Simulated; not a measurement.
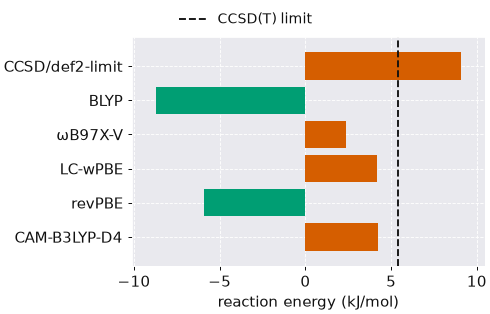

Electronic reaction energy of BN₂H₄F (NB(N)F) + CH₄Ge ([CH3][GeH]) [singlet] → BN₂H₅ (NBN) + CH₃FGe ([CH3][Ge][F]) [singlet] (SMILES in brackets) at several levels (functionals in def2-TZVPP unless a basis is named), isolated molecules at PBE0-D4 triple-zeta geometries, minima by their frequencies, no zero-point or thermal terms. The line is frozen-core CCSD(T) at the basis limit (MP2 extrapolated from triple and quadruple zeta, plus CCSD(T) less MP2 in a smaller set). No dispersion term is added to BLYP, LC-wPBE and revPBE. The limit lies 5.7 kJ/mol from CCSD(T)/def2-TZVPP, so the line itself is uncertain by a part of that.

What do zero-point energy and temperature add?

Zero-point change 5.3 kJ/mol; at 298.15 K and 1 bar the CCSD(T) limit plus thermal terms gives an enthalpy of reaction of 10.5 and a free energy of 9.6 kJ/mol (harmonic PBE0-D4 modes, ideal gas).

Give the values.

| level | kJ/mol | less CCSD(T) limit |
| --- | --- | --- |
| CCSD/def2-limit | 9.1 | 3.7 |
| BLYP | −8.7 | −14.1 |
| ωB97X-V | 2.3 | −3.0 |
| LC-wPBE | 4.2 | −1.2 |
| revPBE | −5.9 | −11.3 |
| CAM-B3LYP-D4 | 4.2 | −1.2 |
| CCSD(T) limit | 5.4 | 0.0 |

Caveats: no scalar relativity up to krypton; outer-core shells are correlated without core-valence functions, which makes the correlated values less sure.
